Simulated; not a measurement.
## Converging the field response of a AgBr (001) film

Aim: a convergence study of the equivalent conductor thickness of a AgBr (001) film, with the cost of each setting.

Main program and level: unnamed code; plane-wave DFT, PBE, built-in PAW, in the first sound run; inputs show where later runs differ.

## (1) The starting structure

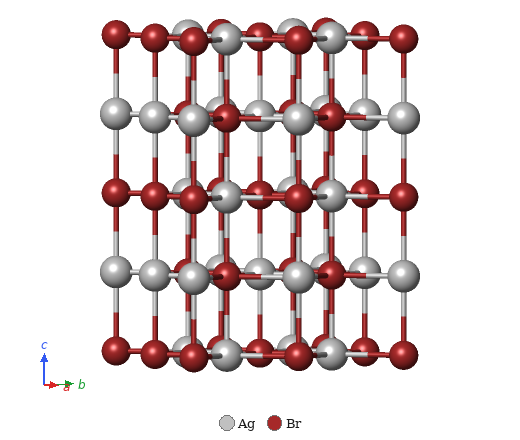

The cell as given, from the side, with the c axis up (silver light grey, bromine red). 2×2×1 cells are drawn. Some periodic images of atoms are drawn too.

The cell holds 10 atoms: 5 Ag and 5 Br. Cell: a = 4.080 Å, b = 4.080 Å, c = 29.540 Å, α = 90.0°, β = 90.0°, γ = 90.0°. It derives from AgBr (rocksalt AgBr). Vacuum lies along c.

## (2) Run, setting first choice

The first choice: the default cutoff of 420 eV, a 6×6×1 mesh, 18 Å of vacuum, 0.1 V/Å and a tight threshold. Each later run changes one input against this one; other functionals and files bring their own cutoffs.

input.yaml reads:

```yaml
crystal:
  lattice:
    - [4.08000613, 0.0, 0.0]
    - [0.0, 4.08000613, 0.0]
    - [0.0, 0.0, 29.54]
  atoms:
    - { symbol: Ag, position: [0.5, 0.5, 0.3046716317] }
    - { symbol: Br, position: [0.0, 0.0, 0.3046716317] }
    - { symbol: Ag, position: [0.0, 0.0, 0.4023358158] }
    - { symbol: Br, position: [0.5, 0.5, 0.4023358158] }
    - { symbol: Ag, position: [0.5, 0.5, 0.5] }
    - { symbol: Br, position: [0.0, 0.0, 0.5] }
    - { symbol: Ag, position: [0.0, 0.0, 0.5976641842] }
    - { symbol: Br, position: [0.5, 0.5, 0.5976641842] }
    - { symbol: Ag, position: [0.5, 0.5, 0.6953283683] }
    - { symbol: Br, position: [0.0, 0.0, 0.6953283683] }
kpoints:
  mp_grid: { grid: [6, 6, 1] }
hamiltonian:
  xc: pbe
scf:
  occupations: { method: fixed }
  convergence: { dr2_threshold: 1.0e-10 }
efield:
  axis: 3
  dipole_correction: true
  ramp_position: 0.97
  ramp_width: 0.06
  amplitude: 0.1
output:
  write_potential: true
  write_density: true
  volumetric_format: npy
```

Started as:

```bash
$ dft run input.yaml --threads 4 --pin off --max-ram 6144MiB --backend cpu --events-out ev --progress --plain --runs-dir out
```

Numbers of over 12 decimals in the logs are rounded to 6 here.

Output:

```text
Engine: dft, x86_64-unknown-linux-gnu
Pseudopotentials: kind: paw
Pseudopotential: Ag, paw, valence charge 19, recommended cutoff 420 eV (normal), Ag.paw
Pseudopotential: Br, paw, valence charge 7, recommended cutoff 420 eV (normal), Br.paw
Functional definition: PBE
  parameter kappa = 0.804
  parameter beta = 0.066725
  exchange = pbe_x(kappa = kappa, mu = beta*pi^2/3)
  correlation = pbe_c(beta = beta)
Crystal: 10 atoms, lattice volume = 491.736 Å³
Basis set: ecut = 420 eV, 9611 PW (Γ)
Bands: 78, of which v1, the nominal top of the filled ones, is band 65 counted from 1 (64 counted from 0)
Symmetry: 8 space group operations
k-points: 10 of 36
Non-local potential: Ag, projectors of the file, l = 0: 3, l = 1: 2, l = 2: 2, l = 3: 1
Non-local potential: Br, projectors of the file, l = 0: 2, l = 1: 2, l = 2: 2
PAW form: soft (Blöchl's): semilocal exchange-correlation on the pseudo side does not see the compensation charge
PAW one-centre angular grid: Ag, 590 points (default); XC on 64 Gauss nodes
PAW one-centre angular grid: Br, 110 points (default); XC on 64 Gauss nodes
Initial density: superposition of atomic densities (neutral atoms: chi_scale 0, normalization atom, screened)
Initial wavefunctions: pseudopotential atomic-orbital guess
Functional: x = pbe(κ = 0.804, μ = 0.219515), c = pbe(β = 0.066725)
iter 1 solved again at ethr=1.67e-3 eV; its pass at ethr=3.10e-3 eV (dr2=2.18e0 eV) is discarded
SCF iter   1: F=—  HF=-51872.258118 eV  |F-HF|=—  |Δ(HF+E_count)|=         —  Δρ=1.38e-2  dr2=2.17e0  ethr=1.67e-3  p=0.129 e·Å  D=4.74e-2 V/Å  ΔV_dip=-1.40 eV  dr2_dipole=1.82e-3  V_vac-E_F(+/−)=6.31/4.99 eV  ⟨swp⟩=1.0  Hψ=3533  notcnv=0  defer=90
efield: sawtooth ramp at fractional position 0.9700 (set: `efield.ramp_position`, or a place that a band, a saddle search or an elastic batch's reference lends), width 0.0600; the density the first Hamiltonian is built on has a dipole p = 0.129 e·Å; the dipole correction subtracts the counter field D = 4.74e-2 V/Å, which shifts the + side's vacuum level by -1.40 eV against the − side's; the planar-averaged density in the ramp window peaks in size at 6.4e-7 e/Å³
preconditioner: auto → Resta (q_TF=auto, 2.186 Å⁻¹)  ε∞=4.1  [insulator: Δε(μ)=0.769 eV  Ē_g=9.059 eV  n_scr=84 (ndim 8)  ℏωp=15.9 eV  f_vac=0.491  ε∞_Penn≈4.1  vacuum switching on, ρ_ref=6.0e-3 e/Å³]
SCF iter   2: F=—  HF=-51871.641583 eV  |F-HF|=—  |Δ(HF+E_count)|=   6.17e-1  Δρ=6.64e-3  dr2=2.95e-1  ethr=1.67e-3  p=0.116 e·Å  D=4.28e-2 V/Å  ΔV_dip=-1.26 eV  dr2_dipole=1.22e-4  V_vac-E_F(+/−)=6.21/4.75 eV  ⟨swp⟩=2.9  Hψ=1186  notcnv=0  defer=109  κ⁻¹=1.0e0(r=1)
SCF iter   3: F=—  HF=-51871.566655 eV  |F-HF|=—  |Δ(HF+E_count)|=   7.49e-2  Δρ=2.88e-3  dr2=4.65e-2  ethr=2.27e-4  p=0.112 e·Å  D=4.12e-2 V/Å  ΔV_dip=-1.22 eV  dr2_dipole=2.42e-9  V_vac-E_F(+/−)=5.96/4.46 eV  ⟨swp⟩=3.0  Hψ=1478  notcnv=0  defer=110  κ⁻¹=6.9e-2(r=2)
SCF iter   4: F=—  HF=-51871.563912 eV  |F-HF|=—  |Δ(HF+E_count)|=   2.74e-3  Δρ=1.19e-3  dr2=5.58e-3  ethr=3.58e-5  p=0.111 e·Å  D=4.10e-2 V/Å  ΔV_dip=-1.21 eV  dr2_dipole=4.84e-7  V_vac-E_F(+/−)=5.86/4.35 eV  ⟨swp⟩=2.9  Hψ=1176  notcnv=0  defer=110  κ⁻¹=4.1e-3(r=3)
SCF iter   5: F=—  HF=-51871.565727 eV  |F-HF|=—  |Δ(HF+E_count)|=   1.81e-3  Δρ=2.11e-4  dr2=2.37e-4  ethr=4.29e-6  p=0.112 e·Å  D=4.11e-2 V/Å  ΔV_dip=-1.21 eV  dr2_dipole=3.43e-7  V_vac-E_F(+/−)=5.81/4.31 eV  ⟨swp⟩=2.1  Hψ=1177  notcnv=0  defer=110  κ⁻¹=3.5e-5(r=4)
SCF iter   6: F=—  HF=-51871.565853 eV  |F-HF|=—  |Δ(HF+E_count)|=   1.27e-4  Δρ=4.50e-5  dr2=1.28e-5  ethr=1.83e-7  p=0.111 e·Å  D=4.10e-2 V/Å  ΔV_dip=-1.21 eV  dr2_dipole=3.85e-7  V_vac-E_F(+/−)=5.79/4.28 eV  ⟨swp⟩=2.0  Hψ=1137  notcnv=0  defer=105  κ⁻¹=4.8e-6(r=5)
SCF iter   7: F=—  HF=-51871.565835 eV  |F-HF|=—  |Δ(HF+E_count)|=   1.79e-5  Δρ=2.64e-5  dr2=3.78e-6  ethr=9.88e-9  p=0.112 e·Å  D=4.11e-2 V/Å  ΔV_dip=-1.21 eV  dr2_dipole=4.22e-10  V_vac-E_F(+/−)=5.78/4.28 eV  ⟨swp⟩=2.0  Hψ=1067  notcnv=0  defer=88  κ⁻¹=2.6e-6(r=6)
SCF iter   8: F=—  HF=-51871.565943 eV  |F-HF|=—  |Δ(HF+E_count)|=   1.07e-4  Δρ=1.10e-5  dr2=4.70e-7  ethr=2.90e-9  p=0.112 e·Å  D=4.11e-2 V/Å  ΔV_dip=-1.21 eV  dr2_dipole=4.37e-9  V_vac-E_F(+/−)=5.78/4.28 eV  ⟨swp⟩=2.0  Hψ=1119  notcnv=0  defer=83  κ⁻¹=2.4e-7(r=7)
SCF iter   9: F=—  HF=-51871.565943 eV  |F-HF|=—  |Δ(HF+E_count)|=   2.59e-7  Δρ=2.34e-6  dr2=2.63e-8  ethr=3.61e-10  p=0.112 e·Å  D=4.11e-2 V/Å  ΔV_dip=-1.21 eV  dr2_dipole=3.21e-12  V_vac-E_F(+/−)=5.78/4.28 eV  ⟨swp⟩=2.0  Hψ=1117  notcnv=0  defer=83  κ⁻¹=3.2e-8(r=8)
SCF iter  10: F=—  HF=-51871.565943 eV  |F-HF|=—  |Δ(HF+E_count)|=   2.59e-8  Δρ=1.15e-6  dr2=4.21e-9  ethr=2.02e-11  p=0.112 e·Å  D=4.11e-2 V/Å  ΔV_dip=-1.21 eV  dr2_dipole=2.14e-12  V_vac-E_F(+/−)=5.78/4.28 eV  ⟨swp⟩=2.0  Hψ=1137  notcnv=0  defer=83  κ⁻¹=2.4e-8(r=8)
SCF iter  11: F=—  HF=-51871.565943 eV  |F-HF|=—  |Δ(HF+E_count)|=   3.40e-9  Δρ=3.47e-7  dr2=4.02e-10  ethr=3.24e-12  p=0.112 e·Å  D=4.11e-2 V/Å  ΔV_dip=-1.21 eV  dr2_dipole=1.22e-12  V_vac-E_F(+/−)=5.78/4.28 eV  ⟨swp⟩=2.0  Hψ=1104  notcnv=0  defer=83  κ⁻¹=1.1e-8(r=8)
SCF iter  12: F=-51871.565943 eV  HF=-51871.565943 eV  |F-HF|=2.91e-11  |Δ(HF+E_count)|=  4.95e-10  Δρ=1.15e-7  dr2=5.22e-11  ethr=1.00e-12  p=0.112 e·Å  D=4.11e-2 V/Å  ΔV_dip=-1.21 eV  dr2_dipole=3.74e-13  V_vac-E_F(+/−)=5.78/4.28 eV  ⟨swp⟩=18.4  Hψ=3793  notcnv=0
SCF 1 converged in 12 iterations: F = -51871.565943 eV  dr2 = 5.22e-11
  greatest PAW one-centre occupation: 1.000 electrons in one spin orbital (limit 2), on the Ag atom at site 4 (counted from 0), in its partial waves of l = 0
WARN: The output density's exchange-correlation potential varies sharply where the density is thin. Do not read a vacuum level from v_tot or v_xc, or from such a field of the output density. On a cell that repeats whose density bears no net charge and no dipole along the vacuum's axis use v_es (v_loc + v_h of the components); under efield.dipole_correction with no amplitude use v_es + v_field, which holds any externa [...]
SCF converged after 12 iterations
Stability not checked: this state was not tested for a lower state beside it, because the mixer in use, unlike msr1, does not test its closes by its own steps (another_mixer; see scf.mixing.algorithm and scf.lower_state_search)
Free energy (F): -51871.565943 eV
Harris-Foulkes:  -51871.565943 eV  (|F-HF|=2.91e-11)
Internal energy: -51871.565943 eV  (E = F + TS)
E sigma→0 (E₀):  -51871.565943 eV
Fermi energy:    1.332226 eV
Dipole field:    D = 0.041063 V/Å  (p = 0.111588 e·Å, saw-weighted, corrected)
Work function:   not extracted (applied field tilts the vacuum); planar V_es + V_field profile in the machine report
Levels:          The Fermi level and band energies are counted from a zero that moves with the ramp; work functions are not
--- Per-component energies (eV) ---
  E_band       = -2702.526741
  E_kinetic    = 3305.139044
  E_local      = -138808.506193  (includes V_loc(G=0)·N_el)
  E_nonlocal   = 769.419741
  E_hartree    = 67925.121000
  E_xc         = -2235.511206
  E_vxc        = -1677.147908  (∫ρ·V_xc dr)
  E_paw        = -30760.631733  (= ΣΔE_a)
  E_vpaw       = -2141.669347  (= ΣTr[D̂ρ^β])
  E_aug_tail   = 0.001564  (compensation charges beyond the density's cutoff)
  E_efield     = -0.008868  (sawtooth field / dipole correction)
  E_vefield    = -0.006577  (∫n·V_field dr)
  E_ewald      = 47933.410707
  E_smearing   = -0.000000  (= −TS)
  E_closure    = 0.000000  (closes the sum)
  Σ components = -51871.565943   (vs F -51871.565943, Δ=0.00e0)
--- Band table (eV; the first three rows and the last of 10) ---
  k-point 0: bands = [... 61 lower, -0.4973, -0.4973, -0.3457, -0.3046, 2.0095, 2.5269, 3.1775, 3.7315, ... 9 higher]
  k-point 1: bands = [... 61 lower, 0.0450, 0.1278, 0.3521, 0.3765, 2.9049, 3.2021, 3.7749, 4.1547, ... 9 higher]
  k-point 2: bands = [... 61 lower, 0.8025, 0.8648, 0.9080, 0.9859, 4.3670, 4.5873, 4.7584, 5.1959, ... 9 higher]
  k-point 9: bands = [... 61 lower, -0.7725, -0.4667, -0.3270, -0.1914, 2.7858, 3.1468, 3.4198, 4.2362, ... 9 higher]
```

It took 13 s on 4 threads of Intel Xeon Platinum 8488C (Sapphire Rapids), shared host; peak memory 1.2 GiB; 36 s of CPU time.

In the SCF lines HF is the Harris–Foulkes energy and dr2 the Hartree energy of the density residual, in eV; the loop may stop once dr2 is under the threshold and the program's other checks hold. Hψ counts applications of the Hamiltonian.

This step gave:

```yaml
gap_on_the_k_mesh: 0.6773 eV
dipole_along_the_normal: 0.1116 e·Å
equivalent_conductor_thickness_p_eps_0ae: 12.13 Å
```

Running mean over 2.885 Å of the planar mean, with the applied field; the ramp of the sawtooth is left out. Table of electron's electrostatic potential energy less the highest filled level by z:

```csv
z (Å),electron's electrostatic potential energy less the highest filled level (eV)
5.0,4.68
7.5,1.13
10.0,-3.11
12.5,-2.98
15.0,-2.95
17.5,-2.90
20.0,-2.96
22.5,3.85
25.0,5.47
```

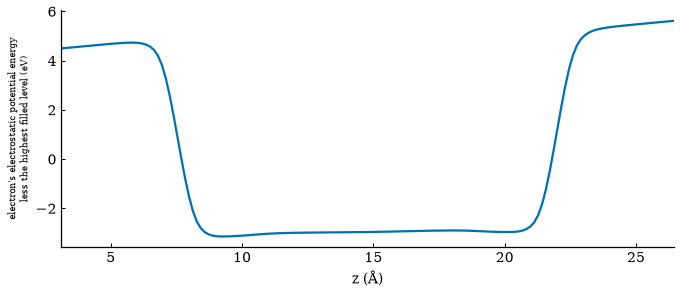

Electron's electrostatic potential energy less the highest filled level against z.

The dipole corresponds to a conductor 12.130 Å thick.

## (3) Single point, box 29.5 Å

input.yaml: that of step 2 with these lines changed.

```diff
@@ -29,2 +29,4 @@
   amplitude: 0.1
+basis:
+  ecutwfc: "250 eV"
 output:
```

Output:

```text
Warning: basis.ecutwfc = 250 eV is below the records' recommended 420 eV, and the density's cutoff is lower with it unless basis.ecutrho_ratio is high enough to keep the records' density cutoff: compare with a run at a higher cutoff
[...]
k-point 0: bands = [... 61 lower, -0.5296, -0.5296, -0.4079, -0.3698, 2.0515, 2.5558, 3.1975, 3.7480, ... 9 higher]
  k-point 1: bands = [... 61 lower, -0.0121, 0.0800, 0.2923, 0.3175, 2.9338, 3.2297, 3.7979, 4.1737, ... 9 higher]
  k-point 2: bands = [... 61 lower, 0.7399, 0.7996, 0.8491, 0.9293, 4.3858, 4.6132, 4.7905, 5.2200, ... 9 higher]
  k-point 9: bands = [... 61 lower, -0.8472, -0.5429, -0.4040, -0.2670, 2.8031, 3.1662, 3.4375, 4.2511, ... 9 higher]
[key lines of the parts left out:]
SCF converged after 12 iterations
Free energy (F): -51864.341856 eV
Fermi energy:    1.264805 eV
Dipole field:    D = 0.040851 V/Å  (p = 0.111012 e·Å, saw-weighted, corrected)
```

Run time: 4.2 s. Hardware: 4 threads; peak memory 0.75 GiB.

The dipole corresponds to a conductor 12.067 Å thick, -0.52 % from the first choice, at 0.44 times its CPU time.

## (4) Single point, box 29.5 Å (run 2)

input.yaml: that of step 3 with these lines changed.

```diff
@@ -30,3 +30,3 @@
 basis:
-  ecutwfc: "250 eV"
+  ecutwfc: "330 eV"
 output:
```

Output:

```text
[...]
Crystal: 10 atoms, lattice volume = 491.736 Å³
Basis set: ecut = 330 eV, 6647 PW (Γ)
Bands: 78, of which v1, the nominal top of the filled ones, is band 65 counted from 1 (64 counted from 0)
Symmetry: 8 space group operations
k-points: 10 of 36
[...]
k-point 0: bands = [... 61 lower, -0.4982, -0.4982, -0.3469, -0.3061, 2.0124, 2.5290, 3.1794, 3.7332, ... 9 higher]
  k-point 1: bands = [... 61 lower, 0.0436, 0.1266, 0.3507, 0.3750, 2.9071, 3.2042, 3.7767, 4.1565, ... 9 higher]
  k-point 2: bands = [... 61 lower, 0.8007, 0.8631, 0.9062, 0.9843, 4.3686, 4.5892, 4.7608, 5.1978, ... 9 higher]
  k-point 9: bands = [... 61 lower, -0.7748, -0.4687, -0.3291, -0.1935, 2.7874, 3.1482, 3.4213, 4.2374, ... 9 higher]
[key lines of the parts left out:]
SCF converged after 12 iterations
Free energy (F): -51871.467768 eV
Fermi energy:    1.330530 eV
Dipole field:    D = 0.041054 V/Å  (p = 0.111563 e·Å, saw-weighted, corrected)
```

Wall time 6.5 s (4 threads); peak memory 0.94 GiB; 25 s of CPU time.

The dipole corresponds to a conductor 12.127 Å thick, -0.02 % from the first choice, at 0.69 times its CPU time.

## (5) Single point, box 29.5 Å (run 3)

input.yaml: that of step 4 with these lines changed.

```diff
@@ -30,3 +30,3 @@
 basis:
-  ecutwfc: "330 eV"
+  ecutwfc: "600 eV"
 output:
```

Output:

```text
[...]
Crystal: 10 atoms, lattice volume = 491.736 Å³
Basis set: ecut = 600 eV, 16441 PW (Γ)
Bands: 78, of which v1, the nominal top of the filled ones, is band 65 counted from 1 (64 counted from 0)
Symmetry: 8 space group operations
k-points: 10 of 36
[...]
k-point 0: bands = [... 61 lower, -0.4975, -0.4975, -0.3460, -0.3050, 2.0097, 2.5271, 3.1779, 3.7316, ... 9 higher]
  k-point 1: bands = [... 61 lower, 0.0447, 0.1275, 0.3517, 0.3760, 2.9050, 3.2023, 3.7752, 4.1549, ... 9 higher]
  k-point 2: bands = [... 61 lower, 0.8020, 0.8643, 0.9075, 0.9854, 4.3671, 4.5873, 4.7584, 5.1960, ... 9 higher]
  k-point 9: bands = [... 61 lower, -0.7729, -0.4671, -0.3274, -0.1918, 2.7863, 3.1473, 3.4202, 4.2366, ... 9 higher]
[key lines of the parts left out:]
SCF converged after 12 iterations
Free energy (F): -51871.582118 eV
Fermi energy:    1.331676 eV
Dipole field:    D = 0.041062 V/Å  (p = 0.111587 e·Å, saw-weighted, corrected)
```

It took 15 s on 4 threads; peak memory 1.9 GiB; 59 s of CPU time.

The dipole corresponds to a conductor 12.130 Å thick, -0.00 % from the first choice, at 1.6 times its CPU time.

## (6) Run, box 29.5 Å

input.yaml: that of step 5 with these lines changed.

```diff
@@ -17,3 +17,3 @@
 kpoints:
-  mp_grid: { grid: [6, 6, 1] }
+  mp_grid: { grid: [1, 1, 1] }
 hamiltonian:
@@ -29,4 +29,2 @@
   amplitude: 0.1
-basis:
-  ecutwfc: "600 eV"
 output:
```

Output:

```text
[...]
Crystal: 10 atoms, lattice volume = 491.736 Å³
Basis set: ecut = 420 eV, 9611 PW (Γ)
Bands: 78, of which v1, the nominal top of the filled ones, is band 65 counted from 1 (64 counted from 0)
Symmetry: 8 space group operations
k-points: 1
[...]
Internal energy: -51867.763724 eV  (E = F + TS)
E sigma→0 (E₀):  -51867.763724 eV
Fermi energy:    0.006751 eV
Dipole field:    D = 0.044400 V/Å  (p = 0.120656 e·Å, saw-weighted, corrected)
Work function:   not extracted (applied field tilts the vacuum); planar V_es + V_field profile in the machine report
[...]
--- Band table (eV) ---
  k-point 0: bands = [... 61 lower, -0.0885, -0.0885, 0.0068, 0.0068, 2.1004, 2.5829, 3.2325, 3.7989, ... 9 higher]
[key lines of the parts left out:]
SCF converged after 13 iterations
Free energy (F): -51867.763724 eV
```

It took 1.4 s on 4 threads; peak memory 0.52 GiB; 4.1 s of CPU time.

The dipole corresponds to a conductor 13.116 Å thick, +8.13 % from the first choice, at 0.11 times its CPU time.

## (7) Run, box 29.5 Å (run 2)

input.yaml: that of step 6 with these lines changed.

```diff
@@ -17,3 +17,3 @@
 kpoints:
-  mp_grid: { grid: [1, 1, 1] }
+  mp_grid: { grid: [2, 2, 1] }
 hamiltonian:
```

Output:

```text
[...]
Crystal: 10 atoms, lattice volume = 491.736 Å³
Basis set: ecut = 420 eV, 9611 PW (Γ)
Bands: 78, of which v1, the nominal top of the filled ones, is band 65 counted from 1 (64 counted from 0)
Symmetry: 8 space group operations
k-points: 3 of 4
[...]
--- Band table (eV) ---
  k-point 0: bands = [... 61 lower, -0.3498, -0.3498, -0.2652, -0.2192, 2.0852, 2.5911, 3.2631, 3.7977, ... 9 higher]
  k-point 1: bands = [... 61 lower, 1.3640, 1.3721, 1.4170, 1.4694, 5.2202, 5.3628, 5.5463, 5.8271, ... 9 higher]
  k-point 2: bands = [... 61 lower, -0.7128, -0.3499, -0.2754, -0.0958, 2.8337, 3.1846, 3.5063, 4.2851, ... 9 higher]
[key lines of the parts left out:]
SCF converged after 12 iterations
Free energy (F): -51869.955079 eV
Fermi energy:    1.469405 eV
Dipole field:    D = 0.041915 V/Å  (p = 0.113906 e·Å, saw-weighted, corrected)
```

Wall time 2.3 s (4 threads); peak memory 0.85 GiB; 8.2 s of CPU time.

The dipole corresponds to a conductor 12.382 Å thick, +2.08 % from the first choice, at 0.23 times its CPU time.

## (8) Single point, box 29.5 Å (run 4)

input.yaml: that of step 7 with these lines changed.

```diff
@@ -17,3 +17,3 @@
 kpoints:
-  mp_grid: { grid: [2, 2, 1] }
+  mp_grid: { grid: [3, 3, 1] }
 hamiltonian:
```

Output:

```text
[...]
Crystal: 10 atoms, lattice volume = 491.736 Å³
Basis set: ecut = 420 eV, 9611 PW (Γ)
Bands: 78, of which v1, the nominal top of the filled ones, is band 65 counted from 1 (64 counted from 0)
Symmetry: 8 space group operations
k-points: 3 of 9
[...]
Work function:   not extracted (applied field tilts the vacuum); planar V_es + V_field profile in the machine report
[...]
--- Band table (eV) ---
  k-point 0: bands = [... 61 lower, -0.4691, -0.4691, -0.3311, -0.2909, 2.0236, 2.5387, 3.1928, 3.7467, ... 9 higher]
  k-point 1: bands = [... 61 lower, 0.8270, 0.8846, 0.9331, 1.0106, 4.3838, 4.6019, 4.7776, 5.2139, ... 9 higher]
  k-point 2: bands = [... 61 lower, -0.0753, 0.1944, 0.5856, 0.7193, 3.9277, 4.1807, 4.5038, 4.9317, ... 9 higher]
[key lines of the parts left out:]
SCF converged after 12 iterations
Free energy (F): -51871.378622 eV
Fermi energy:    1.010566 eV
Dipole field:    D = 0.041190 V/Å  (p = 0.111933 e·Å, saw-weighted, corrected)
```

It took 3.5 s on 4 threads; peak memory 0.84 GiB; 13 s of CPU time.

The dipole corresponds to a conductor 12.167 Å thick, +0.31 % from the first choice, at 0.35 times its CPU time.

## (9) Single point, box 29.5 Å (run 5)

input.yaml: that of step 8 with these lines changed.

```diff
@@ -17,3 +17,3 @@
 kpoints:
-  mp_grid: { grid: [3, 3, 1] }
+  mp_grid: { grid: [12, 12, 1] }
 hamiltonian:
```

Output:

```text
[...]
Crystal: 10 atoms, lattice volume = 491.736 Å³
Basis set: ecut = 420 eV, 9611 PW (Γ)
Bands: 78, of which v1, the nominal top of the filled ones, is band 65 counted from 1 (64 counted from 0)
Symmetry: 8 space group operations
k-points: 28 of 144
[...]
k-point 0: bands = [... 61 lower, -0.4984, -0.4984, -0.3464, -0.3054, 2.0090, 2.5264, 3.1769, 3.7309, ... 9 higher]
  k-point 1: bands = [... 61 lower, -0.3252, -0.2960, -0.0126, 0.0099, 2.2758, 2.7123, 3.3431, 3.8427, ... 9 higher]
  k-point 2: bands = [... 61 lower, 0.0440, 0.1268, 0.3513, 0.3756, 2.9043, 3.2015, 3.7742, 4.1541, ... 9 higher]
  k-point 27: bands = [... 61 lower, -0.7730, -0.4675, -0.3276, -0.1923, 2.7855, 3.1465, 3.4191, 4.2357, ... 9 higher]
[key lines of the parts left out:]
SCF converged after 12 iterations
Free energy (F): -51871.568624 eV
Fermi energy:    1.331193 eV
Dipole field:    D = 0.041068 V/Å  (p = 0.111602 e·Å, saw-weighted, corrected)
```

Elapsed: 27 s, on 4 threads; peak memory 1.8 GiB.

The dipole corresponds to a conductor 12.131 Å thick, +0.01 % from the first choice, at 2.8 times its CPU time.

(Part 1 of 3 ends here.)

[Logs are printed without paths, hosts, clocks, repeated set-up lines and the standing remarks that a program may print on its own settings, such as how far it seeks lower states.]

[Hosts, paths, dates, database ids (printed as entryN), source tags and the programs' standing remarks are cut or masked in the printed files.]

[Maps of the electrostatic potential energy from the program leave out the sawtooth potential of an applied field or a dipole correction, so their vacuum need not be flat; planar profiles and work functions include it.]
